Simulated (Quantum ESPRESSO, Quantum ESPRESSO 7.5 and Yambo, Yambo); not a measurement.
# SnS2 (1T monolayer): Bethe-Salpeter spectra with Yambo

Aim: follow the lowest exciton of SnS2 (1T monolayer) as the mesh is refined.

Calculated with Quantum ESPRESSO 7.5 and Yambo 5.3.0; PBE and many-body steps on it, plane waves.

## (1) Starting point

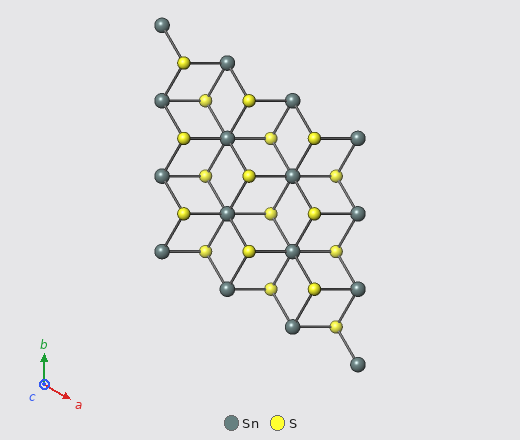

Start, viewed from above; tin teal, sulfur yellow. 3×3×1 cells are drawn. Some periodic images of atoms are drawn too.

The cell holds 3 atoms: 1 Sn and 2 S. Cell: a = 3.705 Å, b = 3.705 Å, c = 15.000 Å, α = 90.0°, β = 90.0°, γ = 120.0°. It derives from  ([{'formula': 'SnS2', 'spacegroup': 164, 'source': 'prototype of the bulk crystal'}]). Vacuum lies along c.

The structure was relaxed with PBE. The runs that relaxed it are not among those shown.

## (2) Empty states on the mesh, 6×6×1 mesh, 139 bands

This step: Quantum ESPRESSO 7.5; DFT, PBE, plane waves, norm-conserving pseudopotentials.

The sums over transitions need many empty states on a uniform mesh; this step solves for them.

pw.in

```
&control
  calculation = 'nscf'
  prefix = 'x'
  outdir = 'o'
  pseudo_dir = 'pseudo'
/
&system
  ibrav = 0
  nat = 3
  ntyp = 2
  ecutwfc = 84.0
  nbnd = 139
  force_symmorphic = .true.
/
&electrons
  conv_thr = 1e-9
  electron_maxstep = 80
  diago_full_acc = .true.
  diago_thr_init = 5e-6
/
ATOMIC_SPECIES
  Sn 118.71 Sn.upf
  S 32.06 S.upf
CELL_PARAMETERS angstrom
  3.7049653955 0.0000000001 0.0000000000
  -1.8524826979 3.2085941525 0.0000000000
  0.0000000000 0.0000000000 15.0000000000
ATOMIC_POSITIONS crystal
  Sn 0.0000000000 0.0000000000 0.5000000000
  S 0.3333333333 0.6666666667 0.5986856619
  S 0.6666666667 0.3333333333 0.4013143381
K_POINTS automatic
  6 6 1 0 0 0
```

Started as:

```bash
> OMP_NUM_THREADS=1 mpirun -n 16 pw.x -nk 4 -in pw.in > pw.out
```

The program printed:

```text
Program PWSCF v.7.5 starts

     This program is part of the open-source Quantum ESPRESSO suite
     for quantum simulation of materials; please cite
         "P. Giannozzi et al., J. Phys.:Condens. Matter 21 395502 (2009);
         "P. Giannozzi et al., J. Phys.:Condens. Matter 29 465901 (2017);
         "P. Giannozzi et al., J. Chem. Phys. 152 154105 (2020);
     in publications or presentations arising from this work. More details at

     Atomic positions and unit cell read from directory:
     o/x.save/

     Message from routine setup:
[...]
k =-0.0000 0.3849 0.0000 ( 15634 PWs)   bands (ev):

[...]
26.9084  27.2308  27.4693  27.5181  27.7539  28.0785  28.4088  28.5305
     [... 6 further rows ...]
    41.7343  42.0906  42.2931  42.4101  42.5863  42.8983  43.3328  43.5962
    43.8500  44.0121  44.2568

          k = 0.0000-0.5774 0.0000 ( 15632 PWs)   bands (ev):

     [... further k-points ...]

     highest occupied, lowest unoccupied level (ev):    -1.4729    0.0902

     XML data file, pseudopotentials, collected wavefunctions

=------------------------------------------------------------------------------=
   JOB DONE.
=------------------------------------------------------------------------------=
```

Wall time 14 s (16 MPI ranks of AMD EPYC 7R43, shared host); peak memory 1.7 GiB; 3.6 min of CPU time.

Numbers from this step:

| Property | Result |
| --- | --- |
| gap | 1.563 eV |
| k of the valence top | 0, 0.1667, 0 |
| k of the conduction bottom | 0, -0.5, 0 |
| least direct gap | 1.797 eV |
| k points computed | 7 |
| lowest point of the top converged band, above the valence top | 44.77 eV |

On this mesh the gap is 1.563 eV.

The density comes from a self-consistent run that is not shown.

## (3) Conversion and set-up

This step: Yambo 5.3.0; conversion and set-up on PBE, plane waves, norm-conserving pseudopotentials.

The states are converted to the many-body program's format and the q mesh is built.

Started as:

```bash
> (cd o/x.save; p2y > p2y.log; mv SAVE ../..); yambo > setup.log
```

The program printed:

```text
 Yambo, version 5.3.0

 [02] CORE Variables Setup
 =========================

  [02.01] Unit cells
  ==================

  Cell kind             :  HCP
  Atoms in the cell     :  Sn  S
  number of Sn atoms    :  1
  number of S  atoms    :  2

  List of atomic masses
  Mass of Sn    :  118.7100
  Mass of S     :  32.06000

  List of atomic coordinates    : [cc]
  Sn1       :   0.00000   0.00000  14.17295  order 1
  S1       : -0.53904E-09   4.0422       16.970      order 2
  S2       :   3.50068   2.02112  11.37561  order 3

[...]
BZ  Q-points                                      :   36

 K/Q-points units:
 rlu = crystal or reduced units; cc = cartesian coordinates; iku = interal k-units

 Q [1]          [rlu]:  0.000000  0.000000  0.000000
 Q [2]          [rlu]: -0.16251E-16  0.16667       0.0000
 Q [3]          [rlu]: -0.32501E-16  0.33333       0.0000
 Q [4]          [rlu]:  0.48752E-16 -0.50000       0.0000
 Q [5]          [rlu]:  0.166667  0.166667  0.000000
 Q [6]          [rlu]:  0.166667  0.333333  0.000000
 Q [7]          [rlu]:  0.333333  0.333333  0.000000

  [03.01] X indexes
  =================

   [03.01.01] Sigma indexes
   ========================

 [06] Game Over & Game summary
```

## (4) Screening and self-energy, 6×6×1 mesh, 139 bands, screening to 129.3 eV

Now the one-shot GW correction: screening in the RPA, then the self-energy of the levels asked for.

This step: G0W0 on PBE, plane waves, norm-conserving pseudopotentials.

gw1.in

```
HF_and_locXC
gw0
dyson
ppa
em1d
rim_cut
rim_w
RandQpts= 3000000
RandGvec= 100 RL
CUTGeo= "slab z"
RandGvecW= 9 RL
EXXRLvcs= 84 Ry
VXCRLvcs= 336 Ry
Chimod= "HARTREE"
% BndsRnXp
 1 | 139 |
%
NGsBlkXp= 9.5 Ry
% LongDrXp
 1 | 1 | 0 |
%
% GbndRnge
 1 | 139 |
%
DysSolver= "n"
ExtendOut
PPAPntXp= 27.21138 eV
% QPkrange
 2 | 2 | 16 | 19 |
 4 | 4 | 16 | 19 |
 1 | 1 | 16 | 19 |
%
```

Started as:

```bash
> OMP_NUM_THREADS=2 mpirun -n 8 yambo -F gw1.in -J gw1 -C gw1 > gw1.log
```

The program printed:

```text
 Yambo, version 5.3.0

 [02] CORE Variables Setup
 =========================

  [... cell, symmetries and grids as in the set-up ...]

  [02.05] Energies & Occupations
  ==============================

  [X] === General ===
  [X] Electronic Temperature                        :  0.000000  0.000000 [eV K]
  [X] Bosonic    Temperature                        :  0.000000  0.000000 [eV K]
  [X] Finite Temperature mode                       : no
  [X] El. density                                   :  0.19067E+24 [cm-3]
[...]
QP @ state[ 1 ] b range                          :  16  19
  QP @ state[ 2 ] K range                          :   4   4
  QP @ state[ 2 ] b range                          :  16  19
  GF energies kind                                 : Perdew, Burke & Ernzerhof(X)+Perdew, Burke & Ernzerhof(C)
  GF WF`s kind                                     : Perdew, Burke & Ernzerhof(X)+Perdew, Burke & Ernzerhof(C)
  Xs energies kind                                 : Perdew, Burke & Ernzerhof(X)+Perdew, Burke & Ernzerhof(C)
  Xs WF`s kind                                     : Perdew, Burke & Ernzerhof(X)+Perdew, Burke & Ernzerhof(C)

 [14] Game Over & Game summary
```

Numbers from this step:

| Property | Result |
| --- | --- |
| G0W0 gap on the points computed | 3.100 eV |
| starting gap on the mesh | 1.563 eV |
| k of the valence top | 0, 0.1667, 0 |
| k of the conduction bottom | 0, -0.5, 0 |
| least direct G0W0 gap on the computed points | 3.379 eV |

The gap on the mesh goes from 1.56 eV to 3.10 eV, a correction of +1.54 eV.

The gap opens by 1.537 eV; the next steps shift the empty bands rigidly by 1.581 eV, the correction at the start's least direct gap. The exciton steps add spin-orbit coupling, which this shift does not hold.

## (5) Empty states on the mesh, 6×6×1 mesh, 76 bands

This step: Quantum ESPRESSO 7.5; DFT, PBE with spin-orbit coupling, plane waves, norm-conserving pseudopotentials.

pw.in: that of step 2 with these lines changed.

```diff
@@ -11,4 +11,6 @@
   ecutwfc = 84.0
-  nbnd = 139
+  nbnd = 76
   force_symmorphic = .true.
+  noncolin = .true.
+  lspinorb = .true.
 /
```

Started as:

```bash
> OMP_NUM_THREADS=1 mpirun -n 16 pw.x -nk 4 -in pw.in > pw.out
```

The program printed:

```text
[banner, memory and clock lines left out]
Program PWSCF v.7.5 starts

     Atomic positions and unit cell read from directory:
     o/x.save/

     Message from routine setup:
     using ibrav=0 with symmetry is DISCOURAGED, use correct ibrav instead

     bravais-lattice index     =            0
     lattice parameter (alat)  =       7.0014  a.u.
     unit-cell volume          =    1203.3357 (a.u.)^3
     number of atoms/cell      =            3
     number of atomic types    =            2
     number of electrons       =        34.00
[...]
14.3207  14.3207  14.7847  14.7855

          k =-0.0000 0.3849 0.0000 ( 15634 PWs)   bands (ev):

  -130.1246-130.1246 -91.1767 -91.1767 -83.6131 -83.6131 -83.6109 -83.6109
[...]
10.1419  10.1419  10.8161  10.8161  11.5027  11.5027  11.5987  11.5987
    11.9054  11.9054  12.1772  12.1772  12.6168  12.6168  13.1474  13.1474
    13.4455  13.4456  15.1602  15.1602

          k = 0.0000-0.5774 0.0000 ( 15632 PWs)   bands (ev):

     [... further k-points ...]

     highest occupied, lowest unoccupied level (ev):    -1.4691    0.0985

     XML data file, pseudopotentials, collected wavefunctions
```

Wall time 18 s (16 MPI ranks); peak memory 1.9 GiB.

This step gave:

```
gap                                                           : 1.568 eV
k of the valence top                                          : 0, 0.1667, 0
k of the conduction bottom                                    : 0, -0.5, 0
least direct gap                                              : 1.800 eV
k points computed                                             : 7
lowest point of the top converged band, above the valence top : 15.42 eV
```

On this mesh the gap is 1.568 eV.

The density comes from a self-consistent run that is not shown, made with spin-orbit coupling and fully relativistic files.

## (6) Conversion and set-up

This step: Yambo 5.3.0; conversion and set-up on PBE with spin-orbit coupling, plane waves, norm-conserving pseudopotentials.

Started as:

```bash
> (cd o/x.save; p2y > p2y.log; mv SAVE ../..); yambo > setup.log
```

The program printed:

```text
 Yambo, version 5.3.0

 [02] CORE Variables Setup
 =========================

  [02.01] Unit cells
  ==================

  Cell kind             :  HCP
  Atoms in the cell     :  Sn  S
  number of Sn atoms    :  1
  number of S  atoms    :  2

  List of atomic masses
  Mass of Sn    :  118.7100
  Mass of S     :  32.06000

  List of atomic coordinates    : [cc]
  Sn1       :   0.00000   0.00000  14.17295  order 1
  S1       : -0.53904E-09   4.0422       16.970      order 2
  S2       :   3.50068   2.02112  11.37561  order 3

[...]
BZ  Q-points                                      :   36

 K/Q-points units:
 rlu = crystal or reduced units; cc = cartesian coordinates; iku = interal k-units

 Q [1]          [rlu]:  0.000000  0.000000  0.000000
 Q [2]          [rlu]: -0.16251E-16  0.16667       0.0000
 Q [3]          [rlu]: -0.32501E-16  0.33333       0.0000
 Q [4]          [rlu]:  0.48752E-16 -0.50000       0.0000
 Q [5]          [rlu]:  0.166667  0.166667  0.000000
 Q [6]          [rlu]:  0.166667  0.333333  0.000000
 Q [7]          [rlu]:  0.333333  0.333333  0.000000

  [03.01] X indexes
  =================

   [03.01.01] Sigma indexes
   ========================

 [06] Game Over & Game summary
```

(Continued in part 2 of 4.)

[Paths, hosts, dates, memory and timing lines, banners, echoed tables and standing remarks are left out of the program output.]

[Logs are printed without paths, hosts, clocks, repeated set-up lines and the standing remarks that a program may print on its own settings, such as how far it seeks lower states.]

[Runs of the session that timed out or met a known fault of the program may be left out.]

[Hosts, paths, dates, database ids (printed as entryN), source tags and the programs' standing remarks are cut or masked in the printed files.]
